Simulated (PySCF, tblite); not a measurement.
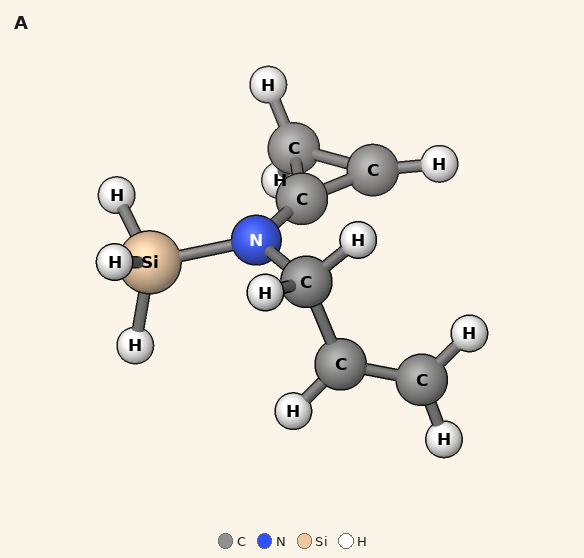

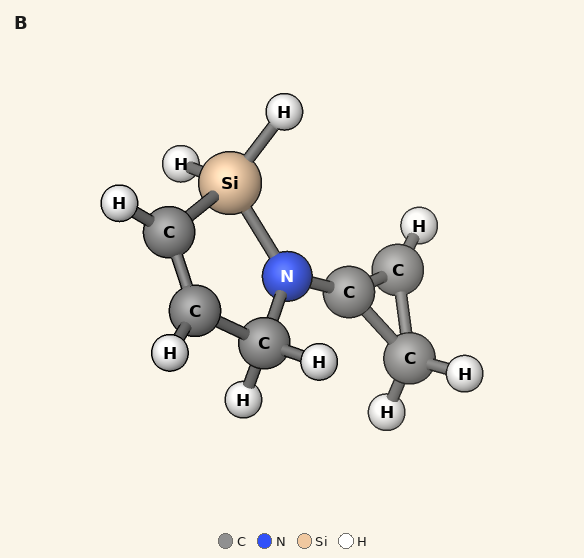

Two related species, optimised with GFN2-xTB; properties computed with PySCF 2.14.0. Both: charge 0, singlet.

Question: Identify both.

Answer: A is C6H11NSi (C=CCN([SiH3])C1=CC1), B is C6H9NSi (C1=C[SiH2]N(C2=CC2)C1).

Compare them. With PBE0/pcSseg-1: dipole moment (D), HOMO–LUMO gap (eV), HOMO energy (Kohn–Sham orbital) (eV), shielding of Si (ppm), Hirshfeld charge of Si (e), IAO charge of Si (e). With GFN2-xTB: mean Si–H length (Å), mean Si–N length (Å).

```csv
quantity,A,B
dipole moment (D),1.50,2.07
HOMO–LUMO gap (eV),5.79,5.37
HOMO energy (Kohn–Sham orbital) (eV),−5.79,−5.66
shielding of Si (ppm),397.5,375.3
Hirshfeld charge of Si (e),0.36,0.38
IAO charge of Si (e),0.75,0.90
mean Si–H length (Å),1.463,1.466
mean Si–N length (Å),1.737,1.740
```

Each is one conformer, and GFN2-xTB frequency runs at these geometries show minima.

The geometry is semi-empirical. Around Si such bond lengths and angles can be off by a tenth of an ångström or more and by several degrees, and values that hang on the shape move with them.

Wall-clock times with 17 to 19 atoms in the input: PBE0/pcSseg-1 NMR shielding in PySCF (2 runs), 45 to 47 s each. They ran on one thread of Arm Neoverse V1. The times give a sense of scale. The hosts were shared, so the times are rough.
